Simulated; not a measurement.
# C4H4: rigid scan of one bond length, by script

A script is to give a rigid scan of one bond length; the system is C4H4. SMILES: C#C[C]C.

Computed with the Python package of the program. Level of theory: B3LYP+D4/def2-SVP.

### Step 1. Starting point

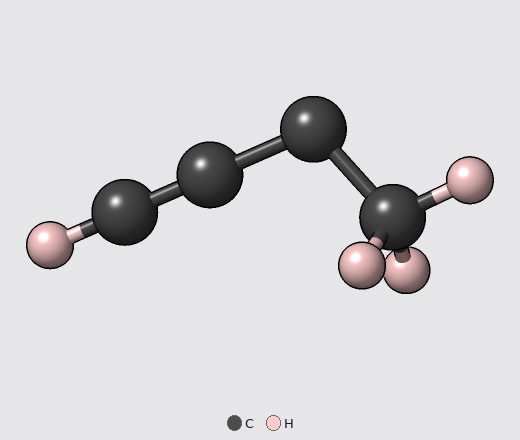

The structure that the script starts from, seen from a chosen angle (carbon dark grey, hydrogen pink).

c4h4.xyz, read by the script:

```xyz
8

C     1.96690    0.17070    0.92680
C     1.05210   -0.36000    0.34820
C    -0.06040   -1.00690   -0.35590
C    -1.21390   -0.03600   -0.54930
H     2.76980    0.63680    1.43480
H    -0.88650    0.83490   -1.15640
H    -2.03670   -0.55420   -1.08310
H    -1.59120    0.31470    0.43490
```

### Step 2. Script

scan_c4h4.py

```python
"""Stretching a bond of C4H4, the rest held rigid."""

import warnings

import dft as az
import numpy as np

warnings.simplefilter("ignore", az.DeckWarning)

mol = az.Crystal.molecule_from_extxyz("c4h4.xyz")

symbols = [site.symbol for site in mol.cartesian_sites]
start = np.array([site.position_ang for site in mol.cartesian_sites])
axis = (start[7] - start[3]) / np.linalg.norm(start[7] - start[3])
moving = [7]
lengths, energies = [0.978, 1.022, 1.066, 1.111, 1.155, 1.2, 1.244, 1.311], []
for length in lengths:
    xyz = start.copy()
    xyz[moving] += (length - np.linalg.norm(start[7] - start[3])) * axis
    point = az.Crystal.molecule()
    for symbol, place in zip(symbols, xyz):
        point = point.atom(symbol, place.tolist())
    calculation = point.calculation()
    calculation = calculation.basis(gaussian="def2-SVP")
    calculation = calculation.functional("B3LYP", dispersion="d4")
    calculation = calculation.spin("collinear", total=2)
    rep = calculation.run(threads=1, backend="cpu").report
    energies.append(rep["free_energy_ev"])
    print(f"r = {length:6.3f} A  E = {energies[-1]:.5f} eV  <S^2> = {abs(rep['mean_field']['state']['spin_squared']):.3f}")

# quartic fit about the minimum
fit = np.polynomial.Polynomial.fit(lengths, np.array(energies) - min(energies), 4).convert()
roots = [r.real for r in fit.deriv().roots() if abs(r.imag) < 1e-9 and fit.deriv(2)(r.real) > 0]
r_e = min(roots, key=lambda r: abs(r - lengths[int(np.argmin(energies))]))
print(f"minimum of the fit at {r_e:.4f} A, force constant {fit.deriv(2)(r_e):.2f} eV/A^2")
```

### Step 3. The input behind the calls

The package turns the script's settings into the engine's input (first run):

```yaml
crystal:
  periodic: [false, false, false]
  atoms:
    - { symbol: C, position_ang: [1.9669, 0.1707, 0.9268] }
    - { symbol: C, position_ang: [1.0521, -0.36, 0.3482] }
    - { symbol: C, position_ang: [-0.0604, -1.0069, -0.3559] }
    - { symbol: C, position_ang: [-1.2139, -0.036, -0.5493] }
    - { symbol: H, position_ang: [2.7698, 0.6368, 1.4348] }
    - { symbol: H, position_ang: [-0.8865, 0.8349, -1.1564] }
    - { symbol: H, position_ang: [-2.0367, -0.5542, -1.0831] }
    - { symbol: H, position_ang: [-1.5460764856762945, 0.2727577352946633, 0.31719376412035255] }
basis:
  gaussian:
    orbitals: def2-SVP
hamiltonian:
  xc: b3lyp
  dispersion: d4
magnetization:
  spin_polarized: true
  initial_magnetization: 2.0
```

### Step 4. Running it

On the command line:

```sh
python scan_c4h4.py
```

What it wrote:

```text
r =  0.978 A  E = -4204.46073 eV  <S^2> = 2.029
r =  1.022 A  E = -4204.66200 eV  <S^2> = 2.029
r =  1.066 A  E = -4204.76307 eV  <S^2> = 2.029
r =  1.111 A  E = -4204.78587 eV  <S^2> = 2.029
r =  1.155 A  E = -4204.74741 eV  <S^2> = 2.028
r =  1.200 A  E = -4204.66075 eV  <S^2> = 2.028
r =  1.244 A  E = -4204.54122 eV  <S^2> = 2.028
r =  1.311 A  E = -4204.31346 eV  <S^2> = 2.029
minimum of the fit at 1.1029 A, force constant 32.58 eV/A^2
```

It took 22 s on 1 thread of Arm Neoverse V1, shared host; peak memory 0.23 GiB.

### Step 5. What changed from run to run

The engine's inputs for some of the other runs:

Run 3, against run 1:

```diff
@@ -11 +11 @@
-    - { symbol: H, position_ang: [-1.5460764856762945, 0.2727577352946633, 0.31719376412035255] }
+    - { symbol: H, position_ang: [-1.5759655764119938, 0.3005396174070666, 0.3951604831823066] }
```

Run 5, against run 1:

```diff
@@ -11 +11 @@
-    - { symbol: H, position_ang: [-1.5460764856762945, 0.2727577352946633, 0.31719376412035255] }
+    - { symbol: H, position_ang: [-1.6061943159060532, 0.32863720272529257, 0.47401318768814643] }
```

Run 6, against run 1:

```diff
@@ -11 +11 @@
-    - { symbol: H, position_ang: [-1.5460764856762945, 0.2727577352946633, 0.31719376412035255] }
+    - { symbol: H, position_ang: [-1.621478510032263, 0.3428438469873169, 0.5138825326630092] }
```

Lines on the test bed's own set-up are left out of the output.

### Step 6. The engine's runs

One row for each of the 8 runs:

```csv
run,distance (Å),energy from run 4 (eV),<S²>,SCF cycles,CPU time (s)
1,0.98,0.3251,2.03,20,2.7
2,1.02,0.1239,2.03,20,2.7
3,1.07,0.0228,2.03,19,2.5
4,1.11,0.0000,2.03,19,2.7
5,1.16,0.0385,2.03,20,2.5
6,1.20,0.1251,2.03,20,2.7
7,1.24,0.2447,2.03,21,2.7
8,1.31,0.4724,2.03,21,2.9
```

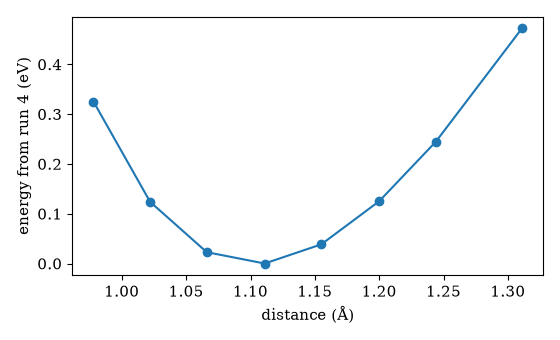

Energy against distance; lines join the points.

### Step 7. What came out

| quantity | value |
| --- | --- |
| bond length at the fit's minimum | 1.1029 Å |
| runs compared | 8 |
| range of energy | 0.472 eV |
| lowest point, distance (Å) | 1.11 |

The curve has its lowest point inside the range, at 1.11. The ends stand 0.325 and 0.472 eV above it. The distance scanned is the script's pair 3, 7. Reading the output:
- The rest of the molecule is held rigid at a force-field or estimated start geometry, and the basis set is modest; single-reference methods fail as a bond breaks.
- The species is open-shell (spin multiplicity 3).
- b3lyp holds the VWN-RPA fit, as in Gaussian; the form of ORCA and Turbomole is b3lyp5.
